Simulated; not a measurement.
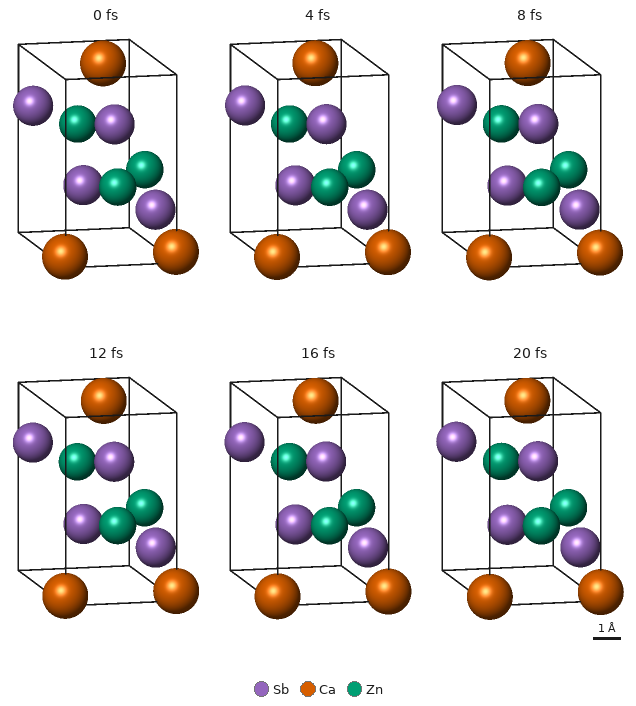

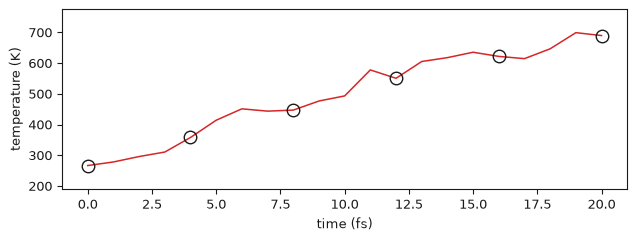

First-principles dynamics of a defect cell of composition Ca2Zn3Sb4 (9 atoms in the cell), 20 fs long. Frames and the history of the run. A spheres-only model of the simulation cell, seen slightly off an axis.

Theory: DFT, PAW plane waves, LDA. Set-up: plane-wave cutoff 420 eV; k-point mesh 2 × 3 × 2; cold smearing 0.15 eV; Langevin thermostat (NVT); set temperature 300 K; time step 1 fs.

The input:
```yaml
crystal:
  lattice:
    - [6.548684, 3.78062, 0.001893]
    - [-2.182791, 3.78044, -0.003833]
    - [0.004823, -0.00467, 7.31687]
  atoms:
    - { symbol: Sb, position: [0.147143, 0.522222, 0.265874] }
    - { symbol: Sb, position: [0.636883, 0.963977, 0.215972] }
    - { symbol: Sb, position: [0.289372, 0.009573, 0.727391] }
    - { symbol: Sb, position: [0.851603, 0.504392, 0.721385] }
    - { symbol: Ca, position: [0.97279, 0.005719, 0.05378] }
    - { symbol: Ca, position: [0.50166, 0.54907, 0.97848] }
    - { symbol: Zn, position: [0.177807, 0.459263, 0.598312] }
    - { symbol: Zn, position: [0.353113, 0.988849, 0.374983] }
    - { symbol: Zn, position: [0.854405, 0.531067, 0.388252] }
kpoints:
  mp_grid: { grid: [2, 3, 2] }
magnetization:
  spin_polarized: false
scf:
  occupations: { method: cold, width: 0.15 }
hamiltonian:
  pseudopotentials: { kind: paw }
  xc: lda
basis:
  ecutwfc: 420
md:
  timestep: 1.0
  n_steps: 20
  ensemble: nvt_langevin
  temperature: 300.0
  initial_velocities: maxwell_boltzmann
  seed: 997116
```

Run as
```bash
dft run input.yaml --threads 2 --pin off --max-ram 2560MiB --backend cpu --events-out ev --progress --plain --runs-dir out
```

What do the frames and curves show?

The mean temperature in the second half is 614 K (standard deviation 56 K). That is above the set 300 K, because the structure releases potential energy faster than the thermostat removes it. The potential energy is still drifting at the end, so the run hasn't reached equilibrium. The potential energy in the second half lies on average 55.7 meV per atom below the first frame. In the second half of the run the atoms are, in the root-mean-square, this far from where they began (common drift taken out): Ca 0.08 Å, Sb 0.05 Å, Zn 0.04 Å. The run lasts only 20 fs, too short to tell vibration from diffusion.

Limits of the set-up: the k-point mesh is coarse for a cell with partly filled bands; the periodic images lie only 4.4 Å apart, so the values are limited by the cell's size.

Time and hardware: the run behind this (9 atoms in its input) took 1.9 min on 2 threads of AMD EPYC 7R43 (Zen 3), with a peak memory of 0.64 GiB. The host was shared, so the time is rough. The program was a development build.
